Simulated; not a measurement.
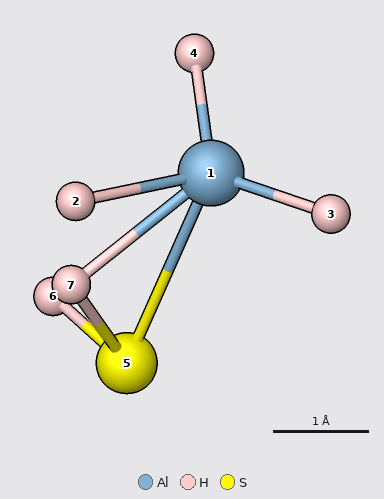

The starting structure (ball-and-stick view, seen at a tilt; atoms are numbered from 1 in the order of the input). Sticks mark near contacts. Bond lengths as drawn: Al–H 1.58 to 1.89 Å, Al–S 2.46 Å and H–S 1.35 to 1.61 Å.

**Molecular dynamics of AlH5S (part 1 of 5)**

The run: molecular dynamics of AlH5S. Method and program: RKS B3LYP/def2-SVP.

It belongs to a series of runs on one base structure; here: dynamics from the highest image of the converged band. Figures and captions count atoms from 1; the log counts them from 0 in places.

Output:
```
Engine: dft, aarch64-unknown-linux-gnu
Functional definition: B3LYP
  parameter a0 = 0.2
  parameter ax = 0.72
  parameter ac = 0.81
  exchange = (1 - a0 - ax)*slater_x + ax*b88_x + a0*exact_x
  correlation = (1 - ac)*vwn_rpa_c + ac*lyp_c
623 factors; integrals over basis functions are off by at most 3.5e-4 eV
mean field evaluation 1: about -17507.9417 eV, gradient 1.2e1 eV
mean field evaluation 2: about -17508.4276 eV, gradient 5.4e0 eV
mean field evaluation 4: about -17508.5201 eV, gradient 3.5e-1 eV
mean field evaluation 8: about -17508.5223 eV, gradient 2.3e-3 eV
mean field -17508.52226554 eV, -643.4263255558 hartree, gradient 1.1e-5 eV, S^2 0.000000; 0 other end points of the search recorded, 0 dependent functions left out
the calculation of the forces begins
reference -17508.52250023 eV, -643.4263341805 hartree; 17, 17 occupied and 44, 44 virtual orbitals, 623 factors
md step     0: t =     0.00 fs  T =   100.0 K  F+E_penalty+E_count = -17508.52226554 eV  E_kin = 0.064630 eV  conserved = -17508.45763554 eV  (22 SCF iters)
these checks for a lower state are left out or cut short: starts, cluster_reference, orbital_swaps, neighbouring_geometries, increment
623 factors; integrals over basis functions are off by at most 3.4e-4 eV
mean field evaluation 16: about -17508.5216 eV, gradient 3.8e-4 eV
mean field -17508.52157859 eV, -643.4263003108 hartree, gradient 1.0e-5 eV, S^2 0.000000; 0 other end points of the search recorded, 0 dependent functions left out
the calculation of the forces begins
reference -17508.52181341 eV, -643.4263089406 hartree; 17, 17 occupied and 44, 44 virtual orbitals, 623 factors
md step     1: t =     0.50 fs  T =    98.9 K  F+E_penalty+E_count = -17508.52157859 eV  E_kin = 0.063949 eV  conserved = -17508.45762969 eV  (21 SCF iters)
[... from here on the SCF iterations and repeated set-up lines of each step are left out, up to the last step ...]
md step     2: t =     1.00 fs  T =    96.1 K  F+E_penalty+E_count = -17508.51971313 eV  E_kin = 0.062098 eV  conserved = -17508.45761543 eV  (22 SCF iters)
md step     3: t =     1.50 fs  T =    91.7 K  F+E_penalty+E_count = -17508.51689086 eV  E_kin = 0.059296 eV  conserved = -17508.45759535 eV  (21 SCF iters)
md step     4: t =     2.00 fs  T =    86.4 K  F+E_penalty+E_count = -17508.51342708 eV  E_kin = 0.055854 eV  conserved = -17508.45757265 eV  (21 SCF iters)
md step     5: t =     2.50 fs  T =    80.7 K  F+E_penalty+E_count = -17508.50967968 eV  E_kin = 0.052129 eV  conserved = -17508.45755051 eV  (21 SCF iters)
md step     6: t =     3.00 fs  T =    75.0 K  F+E_penalty+E_count = -17508.50599779 eV  E_kin = 0.048466 eV  conserved = -17508.45753184 eV  (21 SCF iters)
md step     7: t =     3.50 fs  T =    69.9 K  F+E_penalty+E_count = -17508.50267727 eV  E_kin = 0.045159 eV  conserved = -17508.45751842 eV  (21 SCF iters)
md step     8: t =     4.00 fs  T =    65.6 K  F+E_penalty+E_count = -17508.49993142 eV  E_kin = 0.042420 eV  conserved = -17508.45751099 eV  (22 SCF iters)
md step     9: t =     4.50 fs  T =    62.5 K  F+E_penalty+E_count = -17508.49787918 eV  E_kin = 0.040370 eV  conserved = -17508.45750912 eV  (21 SCF iters)
md step    10: t =     5.00 fs  T =    60.4 K  F+E_penalty+E_count = -17508.49655204 eV  E_kin = 0.039041 eV  conserved = -17508.45751137 eV  (21 SCF iters)
md step    11: t =     5.50 fs  T =    59.4 K  F+E_penalty+E_count = -17508.49591724 eV  E_kin = 0.038402 eV  conserved = -17508.45751545 eV  (20 SCF iters)
md step    12: t =     6.00 fs  T =    59.4 K  F+E_penalty+E_count = -17508.49591268 eV  E_kin = 0.038394 eV  conserved = -17508.45751900 eV  (20 SCF iters)
md step    13: t =     6.50 fs  T =    60.3 K  F+E_penalty+E_count = -17508.49648521 eV  E_kin = 0.038965 eV  conserved = -17508.45751990 eV  (20 SCF iters)
md step    14: t =     7.00 fs  T =    62.1 K  F+E_penalty+E_count = -17508.49762454 eV  E_kin = 0.040108 eV  conserved = -17508.45751683 eV  (20 SCF iters)
md step    15: t =     7.50 fs  T =    64.8 K  F+E_penalty+E_count = -17508.49938416 eV  E_kin = 0.041874 eV  conserved = -17508.45750973 eV  (20 SCF iters)
md step    16: t =     8.00 fs  T =    68.7 K  F+E_penalty+E_count = -17508.50188320 eV  E_kin = 0.044384 eV  conserved = -17508.45749968 eV  (21 SCF iters)
md step    17: t =     8.50 fs  T =    74.0 K  F+E_penalty+E_count = -17508.50528868 eV  E_kin = 0.047799 eV  conserved = -17508.45748948 eV  (21 SCF iters)
md step    18: t =     9.00 fs  T =    80.9 K  F+E_penalty+E_count = -17508.50977879 eV  E_kin = 0.052297 eV  conserved = -17508.45748224 eV  (22 SCF iters)
md step    19: t =     9.50 fs  T =    89.8 K  F+E_penalty+E_count = -17508.51549687 eV  E_kin = 0.058016 eV  conserved = -17508.45748081 eV  (22 SCF iters)
md step    20: t =    10.00 fs  T =   100.6 K  F+E_penalty+E_count = -17508.52250532 eV  E_kin = 0.065016 eV  conserved = -17508.45748889 eV  (24 SCF iters)
md step    21: t =    10.50 fs  T =   113.3 K  F+E_penalty+E_count = -17508.53074103 eV  E_kin = 0.073232 eV  conserved = -17508.45750881 eV  (22 SCF iters)
md step    22: t =    11.00 fs  T =   127.6 K  F+E_penalty+E_count = -17508.53998350 eV  E_kin = 0.082440 eV  conserved = -17508.45754334 eV  (21 SCF iters)
md step    23: t =    11.50 fs  T =   142.7 K  F+E_penalty+E_count = -17508.54983208 eV  E_kin = 0.092239 eV  conserved = -17508.45759323 eV  (21 SCF iters)
md step    24: t =    12.00 fs  T =   157.9 K  F+E_penalty+E_count = -17508.55970997 eV  E_kin = 0.102054 eV  conserved = -17508.45765553 eV  (22 SCF iters)
md step    25: t =    12.50 fs  T =   172.1 K  F+E_penalty+E_count = -17508.56892304 eV  E_kin = 0.111202 eV  conserved = -17508.45772107 eV  (22 SCF iters)
md step    26: t =    13.00 fs  T =   184.2 K  F+E_penalty+E_count = -17508.57681886 eV  E_kin = 0.119049 eV  conserved = -17508.45776970 eV  (22 SCF iters)
md step    27: t =    13.50 fs  T =   193.9 K  F+E_penalty+E_count = -17508.58309602 eV  E_kin = 0.125326 eV  conserved = -17508.45777049 eV  (21 SCF iters)
md step    28: t =    14.00 fs  T =   202.0 K  F+E_penalty+E_count = -17508.58824706 eV  E_kin = 0.130555 eV  conserved = -17508.45769234 eV  (21 SCF iters)
md step    29: t =    14.50 fs  T =   211.1 K  F+E_penalty+E_count = -17508.59395985 eV  E_kin = 0.136430 eV  conserved = -17508.45752982 eV  (21 SCF iters)
md step    30: t =    15.00 fs  T =   225.5 K  F+E_penalty+E_count = -17508.60310008 eV  E_kin = 0.145768 eV  conserved = -17508.45733176 eV  (21 SCF iters)
md step    31: t =    15.50 fs  T =   250.2 K  F+E_penalty+E_count = -17508.61889336 eV  E_kin = 0.161694 eV  conserved = -17508.45719978 eV  (22 SCF iters)
md step    32: t =    16.00 fs  T =   288.0 K  F+E_penalty+E_count = -17508.64338983 eV  E_kin = 0.186158 eV  conserved = -17508.45723162 eV  (22 SCF iters)
md step    33: t =    16.50 fs  T =   338.3 K  F+E_penalty+E_count = -17508.67605753 eV  E_kin = 0.218616 eV  conserved = -17508.45744191 eV  (22 SCF iters)
md step    34: t =    17.00 fs  T =   395.9 K  F+E_penalty+E_count = -17508.71361267 eV  E_kin = 0.255872 eV  conserved = -17508.45774049 eV  (22 SCF iters)
md step    35: t =    17.50 fs  T =   453.9 K  F+E_penalty+E_count = -17508.75137947 eV  E_kin = 0.293385 eV  conserved = -17508.45799439 eV  (22 SCF iters)
md step    36: t =    18.00 fs  T =   506.2 K  F+E_penalty+E_count = -17508.78529920 eV  E_kin = 0.327188 eV  conserved = -17508.45811115 eV  (22 SCF iters)
md step    37: t =    18.50 fs  T =   549.8 K  F+E_penalty+E_count = -17508.81338307 eV  E_kin = 0.355311 eV  conserved = -17508.45807238 eV  (22 SCF iters)
md step    38: t =    19.00 fs  T =   585.1 K  F+E_penalty+E_count = -17508.83606533 eV  E_kin = 0.378150 eV  conserved = -17508.45791547 eV  (22 SCF iters)
md step    39: t =    19.50 fs  T =   615.8 K  F+E_penalty+E_count = -17508.85567786 eV  E_kin = 0.397978 eV  conserved = -17508.45769965 eV  (22 SCF iters)
md step    40: t =    20.00 fs  T =   646.8 K  F+E_penalty+E_count = -17508.87553871 eV  E_kin = 0.418054 eV  conserved = -17508.45748449 eV  (22 SCF iters)
md step    41: t =    20.50 fs  T =   683.4 K  F+E_penalty+E_count = -17508.89900019 eV  E_kin = 0.441677 eV  conserved = -17508.45732365 eV  (22 SCF iters)
md step    42: t =    21.00 fs  T =   729.2 K  F+E_penalty+E_count = -17508.92857361 eV  E_kin = 0.471305 eV  conserved = -17508.45726827 eV  (22 SCF iters)
md step    43: t =    21.50 fs  T =   785.6 K  F+E_penalty+E_count = -17508.96512086 eV  E_kin = 0.507755 eV  conserved = -17508.45736615 eV  (23 SCF iters)
md step    44: t =    22.00 fs  T =   850.2 K  F+E_penalty+E_count = -17509.00715095 eV  E_kin = 0.549504 eV  conserved = -17508.45764671 eV  (21 SCF iters)
md step    45: t =    22.50 fs  T =   916.6 K  F+E_penalty+E_count = -17509.05047111 eV  E_kin = 0.592388 eV  conserved = -17508.45808347 eV  (21 SCF iters)
md step    46: t =    23.00 fs  T =   975.1 K  F+E_penalty+E_count = -17509.08877301 eV  E_kin = 0.630236 eV  conserved = -17508.45853713 eV  (21 SCF iters)
md step    47: t =    23.50 fs  T =  1016.9 K  F+E_penalty+E_count = -17509.11592665 eV  E_kin = 0.657190 eV  conserved = -17508.45873630 eV  (21 SCF iters)
md step    48: t =    24.00 fs  T =  1039.2 K  F+E_penalty+E_count = -17509.13005585 eV  E_kin = 0.671645 eV  conserved = -17508.45841121 eV  (21 SCF iters)
md step    49: t =    24.50 fs  T =  1051.4 K  F+E_penalty+E_count = -17509.13713649 eV  E_kin = 0.679503 eV  conserved = -17508.45763340 eV  (21 SCF iters)
md step    50: t =    25.00 fs  T =  1071.2 K  F+E_penalty+E_count = -17509.14931181 eV  E_kin = 0.692304 eV  conserved = -17508.45700732 eV  (20 SCF iters)
md step    51: t =    25.50 fs  T =  1112.0 K  F+E_penalty+E_count = -17509.17586376 eV  E_kin = 0.718694 eV  conserved = -17508.45716957 eV  (22 SCF iters)
md step    52: t =    26.00 fs  T =  1170.2 K  F+E_penalty+E_count = -17509.21428073 eV  E_kin = 0.756274 eV  conserved = -17508.45800680 eV  (22 SCF iters)
md step    53: t =    26.50 fs  T =  1227.2 K  F+E_penalty+E_count = -17509.25194810 eV  E_kin = 0.793168 eV  conserved = -17508.45878026 eV  (21 SCF iters)
md step    54: t =    27.00 fs  T =  1265.4 K  F+E_penalty+E_count = -17509.27677090 eV  E_kin = 0.817810 eV  conserved = -17508.45896058 eV  (22 SCF iters)
md step    55: t =    27.50 fs  T =  1279.2 K  F+E_penalty+E_count = -17509.28529341 eV  E_kin = 0.826715 eV  conserved = -17508.45857876 eV  (22 SCF iters)
md step    56: t =    28.00 fs  T =  1276.2 K  F+E_penalty+E_count = -17509.28278362 eV  E_kin = 0.824826 eV  conserved = -17508.45795810 eV  (22 SCF iters)
md step    57: t =    28.50 fs  T =  1270.6 K  F+E_penalty+E_count = -17509.27857295 eV  E_kin = 0.821168 eV  conserved = -17508.45740452 eV  (22 SCF iters)
md step    58: t =    29.00 fs  T =  1275.2 K  F+E_penalty+E_count = -17509.28123894 eV  E_kin = 0.824135 eV  conserved = -17508.45710376 eV  (22 SCF iters)
md step    59: t =    29.50 fs  T =  1297.1 K  F+E_penalty+E_count = -17509.29548228 eV  E_kin = 0.838340 eV  conserved = -17508.45714216 eV  (22 SCF iters)
md step    60: t =    30.00 fs  T =  1335.5 K  F+E_penalty+E_count = -17509.32064293 eV  E_kin = 0.863112 eV  conserved = -17508.45753099 eV  (21 SCF iters)
md step    61: t =    30.50 fs  T =  1380.8 K  F+E_penalty+E_count = -17509.35059558 eV  E_kin = 0.892415 eV  conserved = -17508.45818049 eV  (21 SCF iters)
md step    62: t =    31.00 fs  T =  1418.2 K  F+E_penalty+E_count = -17509.37540497 eV  E_kin = 0.916570 eV  conserved = -17508.45883489 eV  (22 SCF iters)
md step    63: t =    31.50 fs  T =  1433.6 K  F+E_penalty+E_count = -17509.38557335 eV  E_kin = 0.926511 eV  conserved = -17508.45906243 eV  (22 SCF iters)
md step    64: t =    32.00 fs  T =  1423.7 K  F+E_penalty+E_count = -17509.37861870 eV  E_kin = 0.920118 eV  conserved = -17508.45850025 eV  (22 SCF iters)
md step    65: t =    32.50 fs  T =  1402.7 K  F+E_penalty+E_count = -17509.36392324 eV  E_kin = 0.906541 eV  conserved = -17508.45738235 eV  (23 SCF iters)
md step    66: t =    33.00 fs  T =  1395.3 K  F+E_penalty+E_count = -17509.35845449 eV  E_kin = 0.901767 eV  conserved = -17508.45668760 eV  (21 SCF iters)
md step    67: t =    33.50 fs  T =  1416.2 K  F+E_penalty+E_count = -17509.37241771 eV  E_kin = 0.915267 eV  conserved = -17508.45715118 eV  (21 SCF iters)
md step    68: t =    34.00 fs  T =  1455.5 K  F+E_penalty+E_count = -17509.39899509 eV  E_kin = 0.940713 eV  conserved = -17508.45828195 eV  (22 SCF iters)
md step    69: t =    34.50 fs  T =  1488.7 K  F+E_penalty+E_count = -17509.42120729 eV  E_kin = 0.962179 eV  conserved = -17508.45902833 eV  (22 SCF iters)
md step    70: t =    35.00 fs  T =  1498.0 K  F+E_penalty+E_count = -17509.42710006 eV  E_kin = 0.968145 eV  conserved = -17508.45895481 eV  (22 SCF iters)
md step    71: t =    35.50 fs  T =  1483.1 K  F+E_penalty+E_count = -17509.41687906 eV  E_kin = 0.958544 eV  conserved = -17508.45833488 eV  (22 SCF iters)
md step    72: t =    36.00 fs  T =  1457.4 K  F+E_penalty+E_count = -17509.39951180 eV  E_kin = 0.941887 eV  conserved = -17508.45762527 eV  (22 SCF iters)
md step    73: t =    36.50 fs  T =  1437.0 K  F+E_penalty+E_count = -17509.38587206 eV  E_kin = 0.928730 eV  conserved = -17508.45714166 eV  (22 SCF iters)
md step    74: t =    37.00 fs  T =  1433.6 K  F+E_penalty+E_count = -17509.38357135 eV  E_kin = 0.926543 eV  conserved = -17508.45702787 eV  (22 SCF iters)
md step    75: t =    37.50 fs  T =  1450.0 K  F+E_penalty+E_count = -17509.39442465 eV  E_kin = 0.937112 eV  conserved = -17508.45731303 eV  (22 SCF iters)
md step    76: t =    38.00 fs  T =  1479.2 K  F+E_penalty+E_count = -17509.41392434 eV  E_kin = 0.955996 eV  conserved = -17508.45792794 eV  (21 SCF iters)
md step    77: t =    38.50 fs  T =  1506.8 K  F+E_penalty+E_count = -17509.43251092 eV  E_kin = 0.973853 eV  conserved = -17508.45865812 eV  (21 SCF iters)
md step    78: t =    39.00 fs  T =  1516.5 K  F+E_penalty+E_count = -17509.43924062 eV  E_kin = 0.980141 eV  conserved = -17508.45909983 eV  (21 SCF iters)
md step    79: t =    39.50 fs  T =  1499.9 K  F+E_penalty+E_count = -17509.42816121 eV  E_kin = 0.969361 eV  conserved = -17508.45880056 eV  (21 SCF iters)
md step    80: t =    40.00 fs  T =  1465.3 K  F+E_penalty+E_count = -17509.40475348 eV  E_kin = 0.947007 eV  conserved = -17508.45774652 eV  (22 SCF iters)
md step    81: t =    40.50 fs  T =  1436.6 K  F+E_penalty+E_count = -17509.38526463 eV  E_kin = 0.928499 eV  conserved = -17508.45676594 eV  (22 SCF iters)
md step    82: t =    41.00 fs  T =  1434.8 K  F+E_penalty+E_count = -17509.38418902 eV  E_kin = 0.927322 eV  conserved = -17508.45686685 eV  (22 SCF iters)
md step    83: t =    41.50 fs  T =  1457.7 K  F+E_penalty+E_count = -17509.40005152 eV  E_kin = 0.942103 eV  conserved = -17508.45794853 eV  (22 SCF iters)
md step    84: t =    42.00 fs  T =  1482.1 K  F+E_penalty+E_count = -17509.41680831 eV  E_kin = 0.957868 eV  conserved = -17508.45894065 eV  (22 SCF iters)
md step    85: t =    42.50 fs  T =  1485.3 K  F+E_penalty+E_count = -17509.41904599 eV  E_kin = 0.959921 eV  conserved = -17508.45912506 eV  (22 SCF iters)
md step    86: t =    43.00 fs  T =  1461.3 K  F+E_penalty+E_count = -17509.40304187 eV  E_kin = 0.944429 eV  conserved = -17508.45861293 eV  (22 SCF iters)
md step    87: t =    43.50 fs  T =  1420.5 K  F+E_penalty+E_count = -17509.37594575 eV  E_kin = 0.918074 eV  conserved = -17508.45787196 eV  (22 SCF iters)
md step    88: t =    44.00 fs  T =  1379.7 K  F+E_penalty+E_count = -17509.34899229 eV  E_kin = 0.891710 eV  conserved = -17508.45728237 eV  (22 SCF iters)
md step    89: t =    44.50 fs  T =  1352.9 K  F+E_penalty+E_count = -17509.33141891 eV  E_kin = 0.874382 eV  conserved = -17508.45703714 eV  (22 SCF iters)
md step    90: t =    45.00 fs  T =  1346.0 K  F+E_penalty+E_count = -17509.32713052 eV  E_kin = 0.869936 eV  conserved = -17508.45719425 eV  (22 SCF iters)
md step    91: t =    45.50 fs  T =  1355.3 K  F+E_penalty+E_count = -17509.33363800 eV  E_kin = 0.875924 eV  conserved = -17508.45771440 eV  (22 SCF iters)
md step    92: t =    46.00 fs  T =  1368.3 K  F+E_penalty+E_count = -17509.34279075 eV  E_kin = 0.884360 eV  conserved = -17508.45843084 eV  (22 SCF iters)
md step    93: t =    46.50 fs  T =  1368.9 K  F+E_penalty+E_count = -17509.34369427 eV  E_kin = 0.884704 eV  conserved = -17508.45899037 eV  (22 SCF iters)
md step    94: t =    47.00 fs  T =  1345.3 K  F+E_penalty+E_count = -17509.32841592 eV  E_kin = 0.869496 eV  conserved = -17508.45892026 eV  (22 SCF iters)
md step    95: t =    47.50 fs  T =  1301.2 K  F+E_penalty+E_count = -17509.29896276 eV  E_kin = 0.840940 eV  conserved = -17508.45802291 eV  (22 SCF iters)
md step    96: t =    48.00 fs  T =  1257.2 K  F+E_penalty+E_count = -17509.26942620 eV  E_kin = 0.812527 eV  conserved = -17508.45689963 eV  (22 SCF iters)
md step    97: t =    48.50 fs  T =  1237.6 K  F+E_penalty+E_count = -17509.25652200 eV  E_kin = 0.799875 eV  conserved = -17508.45664653 eV  (20 SCF iters)
md step    98: t =    49.00 fs  T =  1247.7 K  F+E_penalty+E_count = -17509.26394011 eV  E_kin = 0.806396 eV  conserved = -17508.45754447 eV  (23 SCF iters)
md step    99: t =    49.50 fs  T =  1268.4 K  F+E_penalty+E_count = -17509.27845486 eV  E_kin = 0.819789 eV  conserved = -17508.45866563 eV  (23 SCF iters)
md step   100: t =    50.00 fs  T =  1274.8 K  F+E_penalty+E_count = -17509.28295669 eV  E_kin = 0.823872 eV  conserved = -17508.45908445 eV  (22 SCF iters)
md step   101: t =    50.50 fs  T =  1255.7 K  F+E_penalty+E_count = -17509.27024005 eV  E_kin = 0.811530 eV  conserved = -17508.45871009 eV  (22 SCF iters)
md step   102: t =    51.00 fs  T =  1218.1 K  F+E_penalty+E_count = -17509.24521844 eV  E_kin = 0.787245 eV  conserved = -17508.45797344 eV  (21 SCF iters)
md step   103: t =    51.50 fs  T =  1178.4 K  F+E_penalty+E_count = -17509.21890597 eV  E_kin = 0.761601 eV  conserved = -17508.45730543 eV  (21 SCF iters)
md step   104: t =    52.00 fs  T =  1152.3 K  F+E_penalty+E_count = -17509.20169066 eV  E_kin = 0.744740 eV  conserved = -17508.45695052 eV  (21 SCF iters)
md step   105: t =    52.50 fs  T =  1148.4 K  F+E_penalty+E_count = -17509.19919356 eV  E_kin = 0.742194 eV  conserved = -17508.45699959 eV  (20 SCF iters)
md step   106: t =    53.00 fs  T =  1165.4 K  F+E_penalty+E_count = -17509.21063038 eV  E_kin = 0.753190 eV  conserved = -17508.45744024 eV  (20 SCF iters)
md step   107: t =    53.50 fs  T =  1192.8 K  F+E_penalty+E_count = -17509.22904915 eV  E_kin = 0.770904 eV  conserved = -17508.45814548 eV  (21 SCF iters)
md step   108: t =    54.00 fs  T =  1214.3 K  F+E_penalty+E_count = -17509.24359573 eV  E_kin = 0.784783 eV  conserved = -17508.45881299 eV  (22 SCF iters)
md step   109: t =    54.50 fs  T =  1215.4 K  F+E_penalty+E_count = -17509.24450834 eV  E_kin = 0.785533 eV  conserved = -17508.45897559 eV  (20 SCF iters)
md step   110: t =    55.00 fs  T =  1194.4 K  F+E_penalty+E_count = -17509.23020937 eV  E_kin = 0.771911 eV  conserved = -17508.45829802 eV  (21 SCF iters)
md step   111: t =    55.50 fs  T =  1167.5 K  F+E_penalty+E_count = -17509.21166389 eV  E_kin = 0.754528 eV  conserved = -17508.45713608 eV  (22 SCF iters)
md step   112: t =    56.00 fs  T =  1160.1 K  F+E_penalty+E_count = -17509.20633258 eV  E_kin = 0.749771 eV  conserved = -17508.45656190 eV  (20 SCF iters)
md step   113: t =    56.50 fs  T =  1184.3 K  F+E_penalty+E_count = -17509.22260925 eV  E_kin = 0.765407 eV  conserved = -17508.45720264 eV  (20 SCF iters)
md step   114: t =    57.00 fs  T =  1226.5 K  F+E_penalty+E_count = -17509.25109010 eV  E_kin = 0.792706 eV  conserved = -17508.45838373 eV  (22 SCF iters)
md step   115: t =    57.50 fs  T =  1260.9 K  F+E_penalty+E_count = -17509.27397751 eV  E_kin = 0.814934 eV  conserved = -17508.45904320 eV  (22 SCF iters)
md step   116: t =    58.00 fs  T =  1271.4 K  F+E_penalty+E_count = -17509.28053997 eV  E_kin = 0.821681 eV  conserved = -17508.45885945 eV  (22 SCF iters)
md step   117: t =    58.50 fs  T =  1260.2 K  F+E_penalty+E_count = -17509.27267403 eV  E_kin = 0.814490 eV  conserved = -17508.45818417 eV  (22 SCF iters)
md step   118: t =    59.00 fs  T =  1242.1 K  F+E_penalty+E_count = -17509.26027611 eV  E_kin = 0.802793 eV  conserved = -17508.45748265 eV  (22 SCF iters)
```

The B3LYP/def2-SVP dynamics run behind this (7 atoms in its input) took 4.6 min (wall time) on one thread of Arm Neoverse V1, with a peak memory of 0.1 GiB. Command: `dft run input.yaml --threads 1 --pin off --max-ram 2048MiB --backend cpu --events-out ev --progress --plain --runs-dir out`. The host was shared, so the time is rough. The program was a development build.
